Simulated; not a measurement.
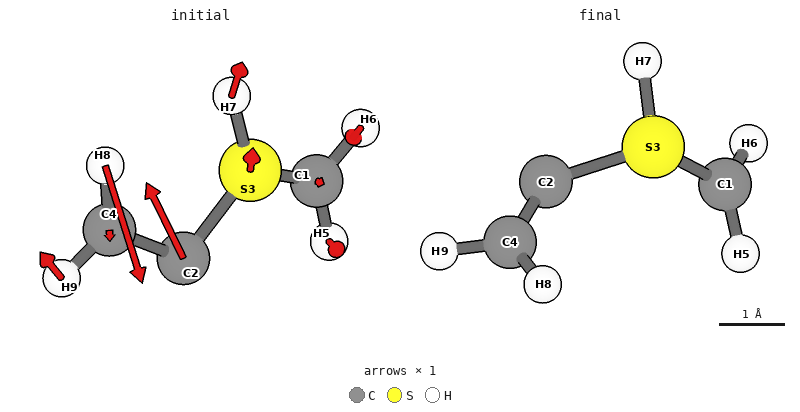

The structure of C₃H₅S (charge +1) before (left) and after (right) a relaxation, at one scale. The red arrows give the displacements, at their true length.

The picture is a ball-and-stick view, seen at a tilt.



Method: RKS PBE-D4/def2-SVP.

The input:
```yaml
crystal:
  periodic: [false, false, false]
  atoms:
    - {symbol: C, position_ang: [0.590846, 1.612140, -0.789830]}
    - {symbol: C, position_ang: [0.729484, -0.734011, 0.362427]}
    - {symbol: S, position_ang: [-0.136599, 0.610094, -0.299473]}
    - {symbol: C, position_ang: [-0.350942, -1.796867, 0.880915]}
    - {symbol: H, position_ang: [1.676264, 1.605101, -0.783479]}
    - {symbol: H, position_ang: [0.102401, 2.480477, -1.217807]}
    - {symbol: H, position_ang: [-1.495918, 0.570315, -0.283112]}
    - {symbol: H, position_ang: [-1.423609, -1.646827, 0.803895]}
    - {symbol: H, position_ang: [0.032513, -2.708494, 1.329761]}
basis:
  gaussian: {orbitals: def2-SVP}
total_charge: 1
hamiltonian: {xc: pbe, dispersion: d4}
relax: {f_tol: 0.03, max_steps: 250}
```

Command:
```bash
dft run in.yaml --threads 2 --pin off --events-out ev --progress --plain --max-ram 4352MiB
```

What changed between the two?

Answer. The energy falls by 469.8 kJ/mol in 19 geometry steps. Largest force component: 22 eV/Å at the start, 0.012 eV/Å at the end. The largest move after the best rigid fit is that of H8, 1.95 Å. By element the largest moves are H 1.95 Å, C 1.35 Å, S 0.48 Å. Near-neighbour distances that change, for instance: C1–S3 1.332 → 1.648 Å, C2–C4 1.602 → 1.319 Å, C2–S3 1.731 → 1.762 Å, C4–H8 1.086 → 1.107 Å. Among the angles between lasting bonds that change: S3–C2–C4 107.6° → 133.3°, C1–S3–H7 124.9° → 106.6°, C2–S3–H7 118.2° → 102.0°. The run took 23 s on 2 threads of Intel Xeon Platinum 8375C @ 2.90GHz, on a shared host.
